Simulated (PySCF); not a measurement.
# Run report: C₃F₄O₂, NMR shielding calculation

The run: NMR shielding calculation of C₃F₄O₂. Method and program: GIAO PBE0/pcSseg-1 NMR shielding, non-relativistic, gas phase (PySCF 2.14.0).

The geometry comes from this level: GFN2-xTB. Figures and captions count atoms from 1; the log counts them from 0 in places.

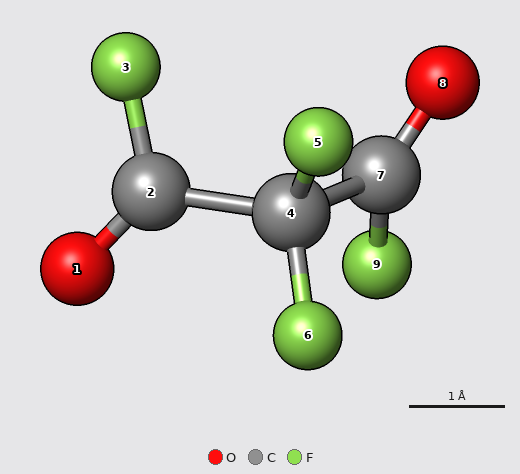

The structure (ball-and-stick view, seen at a tilt; atoms are numbered from 1 in the order of the input). Bond lengths as drawn: C–C 1.55 Å, C–F 1.34 to 1.35 Å and C–O 1.17 Å.

**Key numbers**

| quantity | value |
| --- | --- |
| outcome | converged |
| total energy | −663.412500 hartree |
| HOMO | −10.02 eV |
| LUMO | −2.72 eV |
| dipole moment | 0.37 D |
| isotropic shielding, O | −133.4 to −133.3 ppm |
| isotropic shielding, C | 28.0 to 74.5 ppm |
| isotropic shielding, F | 136.2 to 302.8 ppm |
| hardware | 1 CPU thread, shared host |
| wall time | 14 s |
| peak memory | 0.7 GiB |

**Input**
```
{"job": {"kind": "nmr", "xc": "PBE0", "basis": "pcSseg-1"}, "charge": 0, "multiplicity": 1}
O     -1.490852    -1.565794    -0.572528
C     -1.161350    -0.462615    -0.365405
F     -1.709208     0.592713    -0.978720
C     -0.036301     0.024516     0.584466
F     -0.455440     1.077980     1.312690
F      0.279983    -0.965234     1.442522
C      1.204160     0.439581    -0.247995
O      1.564008     1.523982    -0.498881
F      1.818561    -0.659134    -0.701330
```

The first line tells a small driver script what to run in PySCF; the rest is the geometry in Å.

Launched with:
```bash
OMP_NUM_THREADS=1 python <driver script> task.json out
```

**What the program printed**
```
coarse grid: 9776 points
cycle   1  E = -662.9150811198  dE =  1.914e+00  |g| = 1.474e+00  |ddm| = 2.812e+00
cycle   2  E = -661.4433731652  dE =  1.472e+00  |g| = 3.261e+00  |ddm| = 2.522e+00
cycle   3  E = -663.2972067713  dE = -1.854e+00  |g| = 3.035e-01  |ddm| = 1.871e+00
cycle   4  E = -663.3052583769  dE = -8.052e-03  |g| = 2.069e-01  |ddm| = 2.635e-01
cycle   5  E = -663.3119310045  dE = -6.673e-03  |g| = 1.677e-02  |ddm| = 1.006e-01
cycle   6  E = -663.3119854091  dE = -5.440e-05  |g| = 5.022e-03  |ddm| = 1.337e-02
cycle   7  E = -663.3119898450  dE = -4.436e-06  |g| = 1.227e-03  |ddm| = 3.556e-03
final grid: 102456 points
cycle   8  E = -663.4124619261  dE = -1.514e-05  |g| = 1.476e-02  |ddm| = 1.927e-02
cycle   9  E = -663.4123401283  dE =  1.218e-04  |g| = 3.010e-02  |ddm| = 2.232e-02
cycle  10  E = -663.4124993195  dE = -1.592e-04  |g| = 1.706e-03  |ddm| = 1.535e-02
cycle  11  E = -663.4124997715  dE = -4.519e-07  |g| = 2.588e-04  |ddm| = 1.014e-03
cycle  12  E = -663.4124997799  dE = -8.398e-09  |g| = 1.020e-04  |ddm| = 1.989e-04
cycle  13  E = -663.4124997818  dE = -1.934e-09  |g| = 1.704e-05  |ddm| = 7.746e-05
cycle  14  E = -663.4124997818  dE = -4.843e-11  |g| = 5.010e-06  |ddm| = 1.479e-05
```

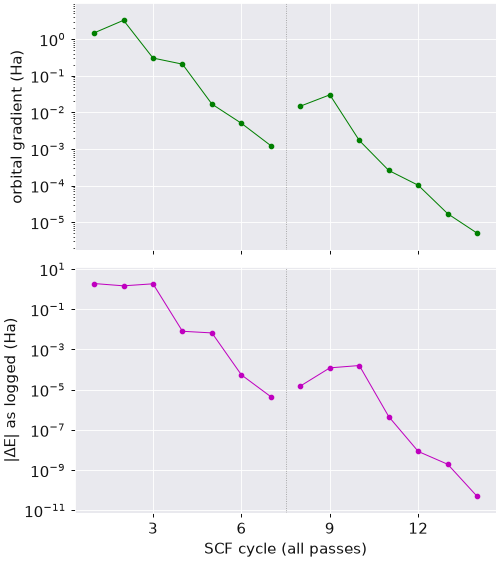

Convergence of the self-consistent field: orbital gradient and size of the energy change against the SCF cycle. The dotted line marks the change from a coarse to the final integration grid. The first 7 cycles use a coarse grid, the final grid takes over at cycle 8, and the field converges after 14 cycles in all.

```
converged SCF energy = -663.4124997818

GIAO shielding tensors (ppm)
atom      isotropic    diamagn.    paramagn.     s11        s22        s33       span
  0 O     -133.437     397.794    -531.231   -409.418   -265.541    274.648    684.066
  1 C       28.045     252.071    -224.026    -88.967     49.200    123.902    212.869
  2 F      136.254     475.051    -338.797   -102.664    239.258    272.169    374.833
  3 C       74.472     240.609    -166.137     51.504     76.500     95.411     43.907
  4 F      302.812     470.438    -167.626    194.357    346.786    367.292    172.935
  5 F      302.772     470.441    -167.670    194.221    346.761    367.334    173.113
  6 C       28.072     252.082    -224.011    -88.922     49.230    123.906    212.828
  7 O     -133.341     397.787    -531.127   -409.276   -265.471    274.725    684.001
  8 F      136.206     475.063    -338.856   -102.751    239.136    272.234    374.984
```

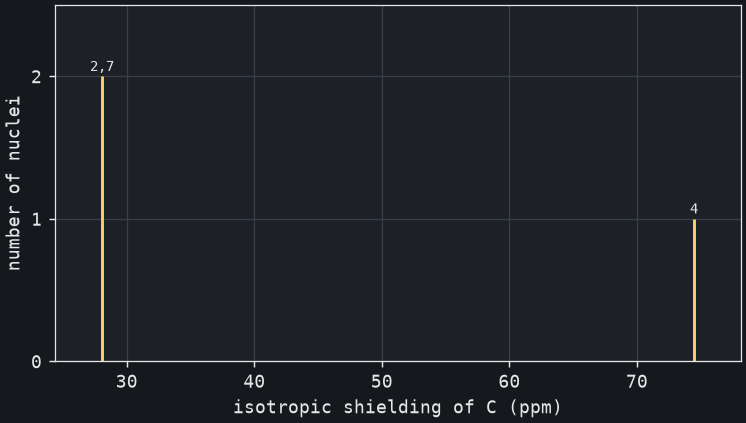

Isotropic shieldings of the carbon nuclei in this fixed geometry, labelled by atom number; shielding grows to the right, so chemical shift grows to the left. The least shielded is C2 (28.0 ppm), the most shielded C4 (74.5 ppm).

Hardware used: one thread of Arm Neoverse V2. The machine was shared with other jobs.
